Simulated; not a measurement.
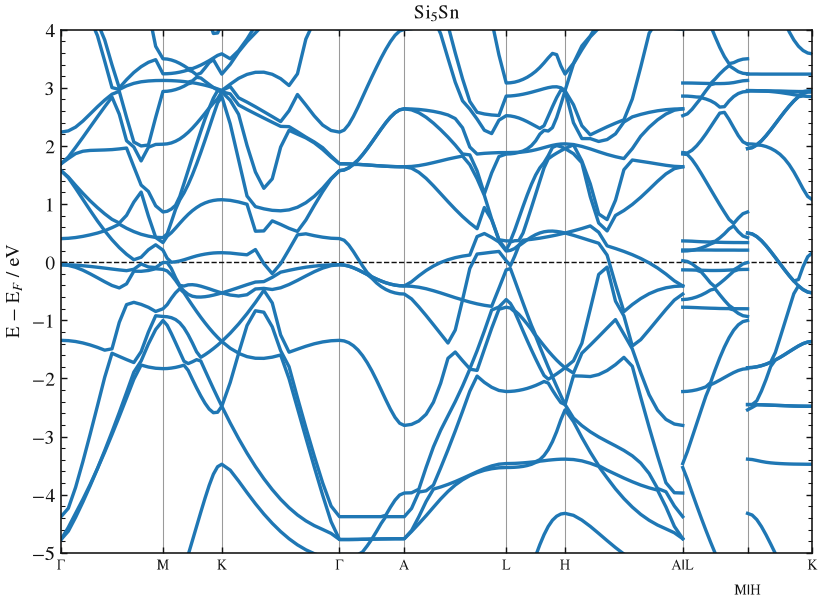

Band structure. Energies are counted from the Fermi level.

Q: Which Bravais lattice do the labels of the path belong to?

A: A hexagonal (primitive) lattice: the path Γ–M–K–Γ–A–L–H–A|L–M|H–K runs through the special points of its Brillouin zone.

System: Si₅Sn, space group P6/mmm, 6 atoms in the cell.

DFT PBE, scalar-relativistic, plane waves, PAW, no spin polarisation, 12×12×6 k mesh.

Q: Does this material conduct, going by its bands?

A: A metal: 2 bands cross the Fermi level along this path.

Q: Which levels at K lie nearest to the Fermi level?

A: At K the nearest levels lie 0.53 eV below and 0.16 eV above the Fermi level.

Q: By band count a gap could open at this filling. What closes it?

A: The last band that the electron count would fill rises to 0.50 eV above the Fermi level at H, leaving holes there, and the next band dips to 0.41 eV below it at A, holding electrons: an overlap of 0.91 eV.

The structure is an invented one, so it need not be a known or stable phase.

Timing: the PBE single point behind this (6 atoms in its input) took 1.8 min (wall time) on one thread of AMD EPYC 7R43 (Zen 3), with a peak memory of 0.86 GiB. Command: `dft run input.yaml --threads 1 --pin off --max-ram 2560MiB --backend cpu --events-out ev --progress --plain --runs-dir out`. The host was shared, and the program was a development build.
